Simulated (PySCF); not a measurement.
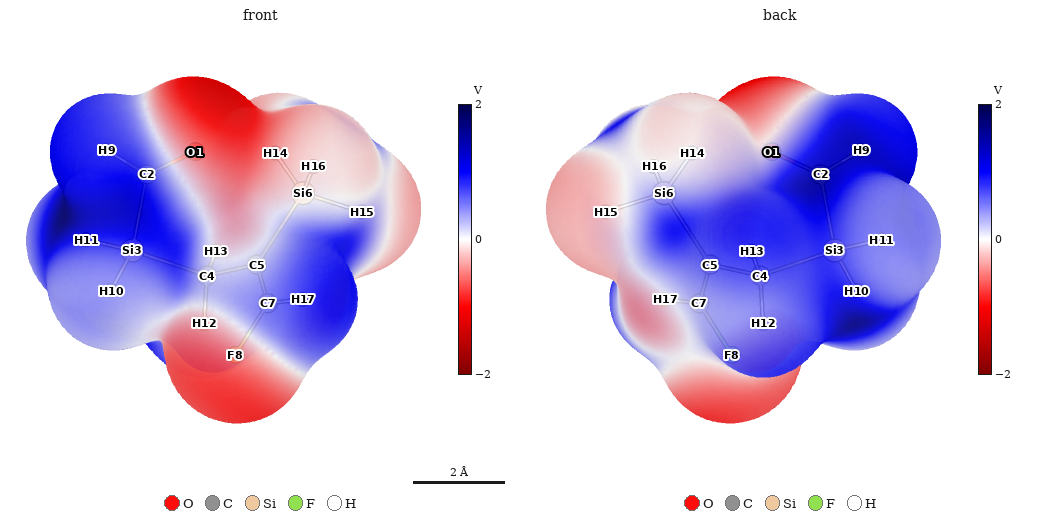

Figure 1: C$_{4}$H$_{9}$FOSi$_{2}$ (SMILES O=C[SiH2]C/C([SiH3])=C\F). The electrostatic potential painted on the density surface at 0.002 e/bohr³, seen from the front and from behind; red is negative and blue positive.

Geometry: GFN2-xTB.

Method: B3LYP/def2-SVPD, SCF density, gas phase (PySCF 2.14.0).

| atom | x (Å) | y (Å) | z (Å) |
| --- | --- | --- | --- |
| O | -0.5644 | -0.1608 | 2.0759 |
| C | -1.6255 | -0.2683 | 1.5129 |
| Si | -1.9149 | -0.0201 | -0.3735 |
| C | -0.3032 | 0.6799 | -1.1021 |
| C | 0.8709 | -0.0521 | -0.5240 |
| Si | 1.7855 | 0.6799 | 0.9602 |
| C | 1.2425 | -1.2205 | -1.0158 |
| F | 0.6041 | -1.8049 | -2.0668 |
| H | -2.5137 | -0.5489 | 2.1195 |
| H | -2.2520 | -1.3486 | -0.8868 |
| H | -3.0445 | 0.9054 | -0.5043 |
| H | -0.3230 | 0.5647 | -2.1884 |
| H | -0.2187 | 1.7456 | -0.8870 |
| H | 1.0374 | 1.8274 | 1.4677 |
| H | 3.0563 | 1.2009 | 0.4219 |
| H | 2.0903 | -0.3423 | 1.9509 |
| H | 2.0657 | -1.8253 | -0.6716 |

**Where is the surface potential most negative and most positive?**

The most negative region (about −1.2 V, or −28 kcal/mol for a unit charge) lies over O1, the most positive (about +1.6 V, or +37 kcal/mol for a unit charge) over Si3. O1 is a likely acceptor of a hydrogen bond.

**What dipole moment does the calculation give?**

Its dipole moment is 2.03 D.

Cost: the TDDFT B3LYP/def2-SVPD run behind this (17 atoms in its input) took 67 s of wall time on one thread of Intel Xeon at 2.6 GHz, with a peak memory of 0.93 GiB. The host was shared with other jobs.
